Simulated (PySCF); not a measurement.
# Run report: CH6BrClSi2, excited-state calculation

System: CH6BrClSi2.
Method: TDDFT PBE0/def2-SVPD, vertical, gas phase, core orbitals frozen in the response (PySCF 2.14.0).

The geometry comes from this level: GFN2-xTB.

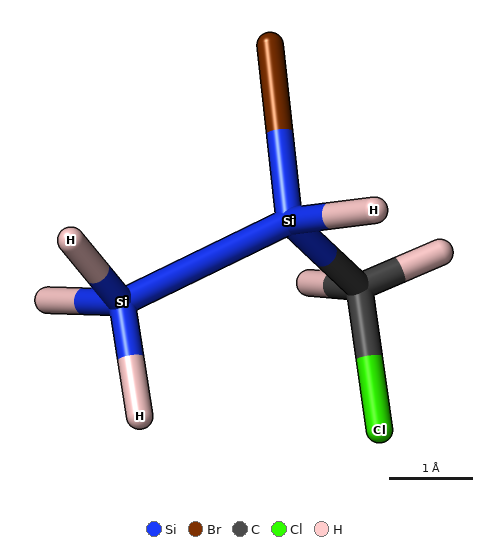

The structure (stick view, seen at a tilt).

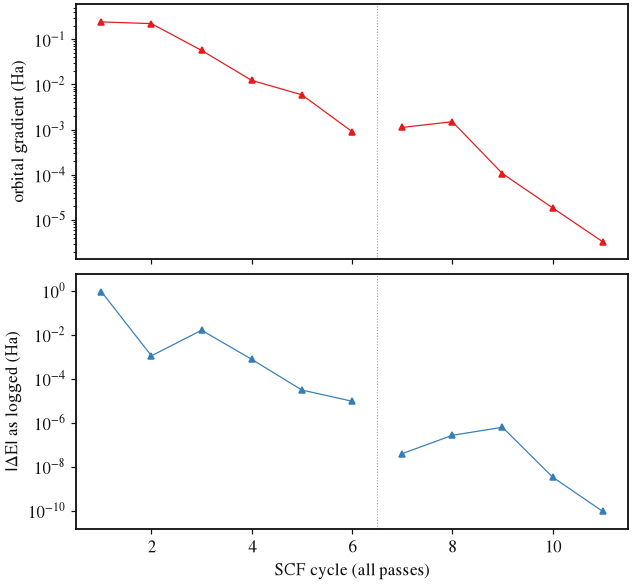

Convergence of the self-consistent field: orbital gradient and size of the energy change against the SCF cycle. The dotted line marks the change from a coarse to the final integration grid. The first 6 cycles use a coarse grid, the final grid takes over at cycle 7, and the field converges after 11 cycles in all.

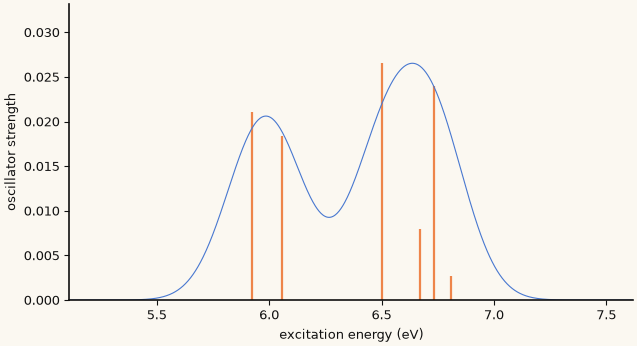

Computed excitations as sticks (degenerate states added up, dark ones marked on the axis), with a Gaussian envelope of 0.35 eV full width at half maximum, scaled to the tallest. Of the 6 states the lowest lies at 5.92 eV (f = 0.021); the strongest line is at 6.50 eV, or 191 nm (f = 0.027).

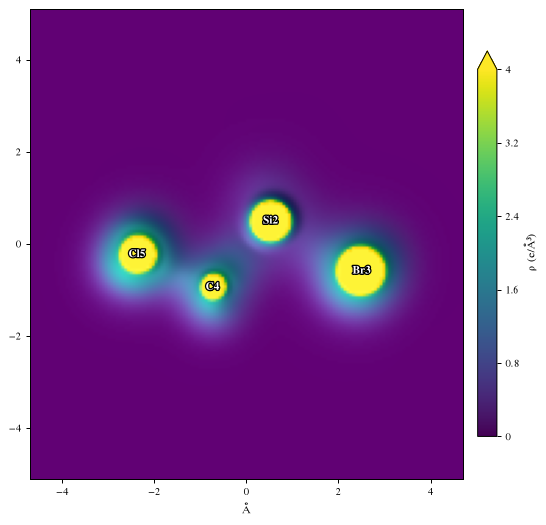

Electron density on the plane of atoms Si2, C4 and Cl5. C–Si (1.91 Å): ρ at the midpoint is about 0.92 e/Å³.

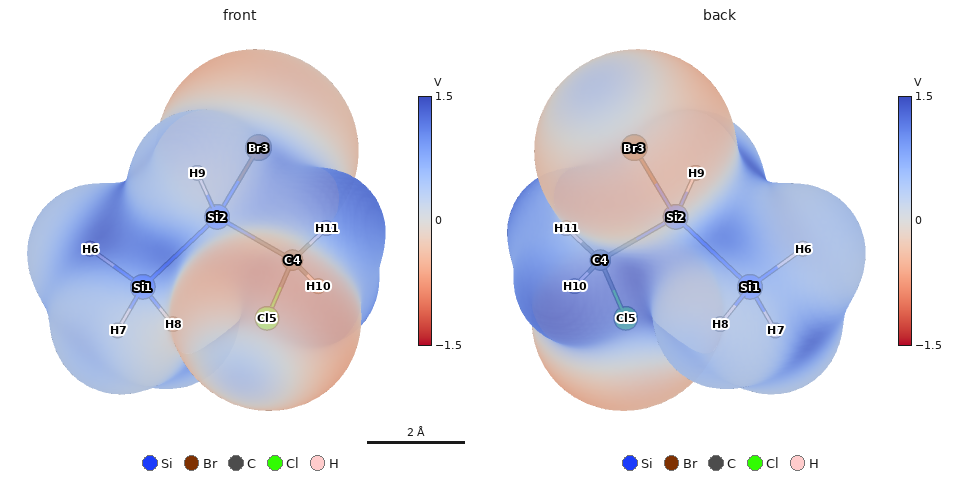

The electrostatic potential painted on the density surface at 0.002 e/bohr³, seen at a tilt and from behind; red is negative and blue positive. Its dipole moment is 0.59 D.

These pictures come from the run below.

Input file:
```
{"job": {"kind": "uv", "xc": "PBE0", "basis": "def2-SVPD", "nstates": 6, "ntriplets": 2}, "charge": 0, "multiplicity": 1}
Si    -1.808192    -0.497611    -0.100942
Si     0.094681     0.785016     0.248272
Br     0.266947     2.475316    -1.220879
C      1.711101    -0.187810    -0.061657
Cl     1.718183    -1.598048     1.040719
H     -2.982964     0.362406     0.045935
H     -1.866903    -1.575747     0.883109
H     -1.810520    -1.061013    -1.453016
H      0.282229     1.488691     1.517632
H      1.790000    -0.575563    -1.076264
H      2.610862     0.387035     0.151127
```

The first line tells a small driver script what to run in PySCF; the rest is the geometry in Å.

Command:
```bash
OMP_NUM_THREADS=1 python <driver script> task.json out
```

What the program printed:
```
coarse grid: 46488 points
cycle   1  E = -3653.6864757733  dE = -9.213e-01  |g| = 2.427e-01  |ddm| = 4.047e+00
cycle   2  E = -3653.6875674105  dE = -1.092e-03  |g| = 2.226e-01  |ddm| = 8.837e-01
cycle   3  E = -3653.7034905981  dE = -1.592e-02  |g| = 5.676e-02  |ddm| = 5.079e-01
cycle   4  E = -3653.7042481009  dE = -7.575e-04  |g| = 1.231e-02  |ddm| = 9.258e-02
cycle   5  E = -3653.7042783210  dE = -3.022e-05  |g| = 5.909e-03  |ddm| = 2.415e-02
cycle   6  E = -3653.7042877042  dE = -9.383e-06  |g| = 9.066e-04  |ddm| = 8.871e-03
final grid: 92112 points
cycle   7  E = -3653.7042140541  dE =  3.860e-08  |g| = 1.119e-03  |ddm| = 5.575e-03
cycle   8  E = -3653.7042137898  dE =  2.642e-07  |g| = 1.500e-03  |ddm| = 3.548e-03
cycle   9  E = -3653.7042144013  dE = -6.114e-07  |g| = 1.066e-04  |ddm| = 1.968e-03
cycle  10  E = -3653.7042144046  dE = -3.301e-09  |g| = 1.854e-05  |ddm| = 1.790e-04
cycle  11  E = -3653.7042144047  dE = -9.095e-11  |g| = 3.293e-06  |ddm| = 3.425e-05
converged SCF energy = -3653.7042144047

Static polarisability (au): isotropic 105.192, principal 85.013 106.878 123.684

Singlet excitations
state   eV       nm        f      main configurations
  1   5.9236    209.3   0.02109   H->L 0.97
  2   6.0565    204.7   0.01841   H-1->L 0.96
  3   6.5031    190.7   0.02653   H->L+1 0.96
  4   6.6700    185.9   0.00796   H-1->L+1 0.96
  5   6.7347    184.1   0.02393   H-3->L 0.44, H-2->L 0.43
  6   6.8082    182.1   0.00266   H-2->L 0.50, H-3->L 0.42

Triplet excitations (Tamm-Dancoff, eV): 5.4278 5.6736
```

Results in brief:

| quantity | value |
| --- | --- |
| outcome | converged |
| total energy | −3653.704214 hartree |
| HOMO | −8.08 eV |
| LUMO | −0.89 eV |
| dipole moment | 0.59 D |
| mean polarisability | 105.19 a.u. |
| lowest singlet excitation | 5.92 eV |
| hardware | 1 CPU thread, shared host |
| wall time | 28 s |
| peak memory | 0.73 GiB |

Remarks:

Spin–orbit coupling is left out, which matters for the heavy atoms.

Hardware: one thread of Arm Neoverse V1. The machine was shared with other jobs.
